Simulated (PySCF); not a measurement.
C₄H₁₂PSi₂ (doublet)

The calculation's input:

```
{"job": {"kind": "epr", "basis": "pcH-1"}, "charge": 0, "multiplicity": 2}
C     -2.540373    -0.564838     1.030349
Si    -0.959798     0.472166     0.767569
C     -0.768130     1.061790    -0.980953
C      0.406934     0.610858    -1.767403
C      0.969571    -0.735607    -1.307395
Si     0.990698    -0.804780     0.613806
P      2.959037     0.046995     1.289763
H     -2.601619    -0.937364     2.047773
H     -3.425995     0.034429     0.843781
H     -2.570233    -1.418995     0.361335
H     -1.012460     1.586779     1.738501
H     -1.347516     1.862203    -1.418245
H      1.200208     1.369755    -1.672826
H      0.157512     0.578774    -2.835121
H      1.951746    -0.894717    -1.751174
H      0.321297    -1.531652    -1.674120
H      1.054775    -2.218556     1.028460
H      2.591034     0.125502     2.619152
H      2.613509     1.366508     1.059284
```

Command:

```sh
OMP_NUM_THREADS=1 python probes_run.py task.json out
```

Geometry: GFN2-xTB.

Theory: UKS B3LYP, pcH-1 on C H P Si, non-relativistic, mean-field spin-orbit, GIAO (PySCF).

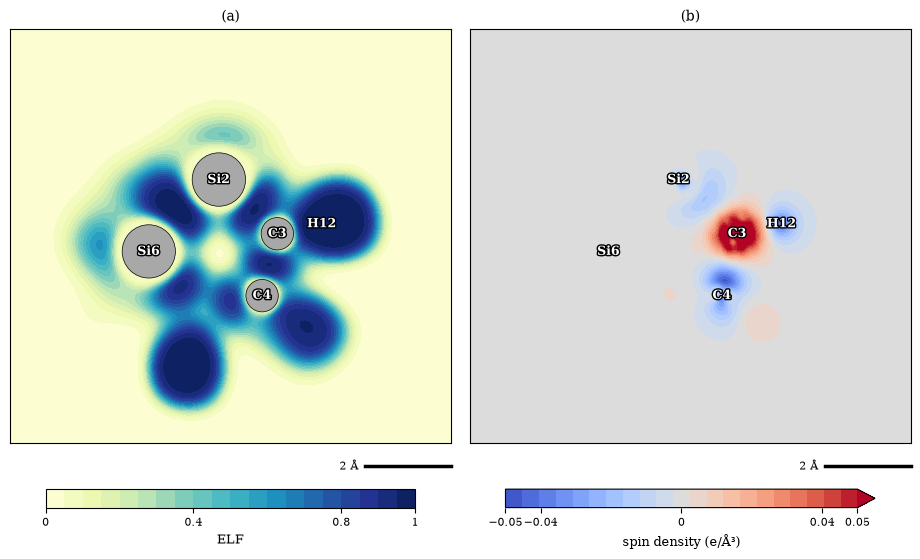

Figure 1. (a) electron localisation function; (b) spin density (α minus β) on the plane of atoms Si2, C3 and C4. Grey discs cover the atomic cores in the ELF map.

**What does the map show?**

- Atoms in the plane: Si, C and H.
- C–C (1.48 Å): the ELF peaks at about 0.95 between the atoms; a shared electron pair.
- C–Si (1.86 Å): the ELF peaks at about 0.95 between the atoms: a covalent bond.
- Si–Si (2.34 Å): the ELF peaks at about 1 between the atoms, as expected for localised, covalent bonding.
- C–H (1.08 Å): the ELF climbs to about 1 towards the hydrogen, as it does in any bond to H (a covalent bond by its length).
- The unpaired spin (1 electron) lies mostly on C3 (about 0.7), in electrons by Hirshfeld's partition.

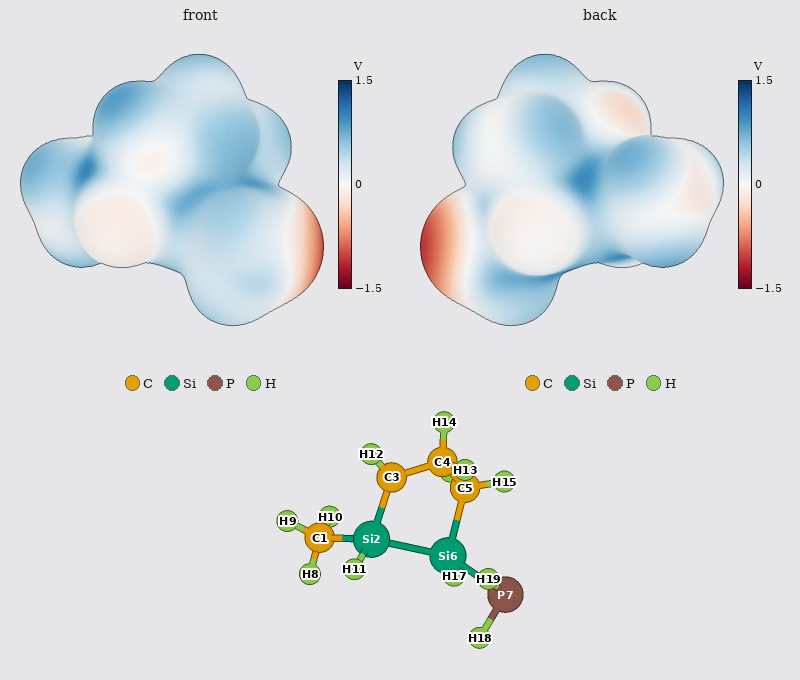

Figure 2. The electrostatic potential painted on the density surface at 0.002 e/bohr³, seen from the front and from behind; the colour scale runs from red (negative) to blue (positive). The bare structure is drawn below in the same view.

**Where is the surface potential most negative and most positive?**

The most negative region (about −1.0 V, or −23 kcal/mol for a unit charge) lies over P7, the most positive (about +0.9 V, or +21 kcal/mol for a unit charge) over Si2 and Si6.

Run time: the PySCF run behind this (19 atoms in its input) took 2.3 min (wall time) on one thread of Arm Neoverse V1, with a peak memory of 1.2 GiB. The host was shared with other jobs.
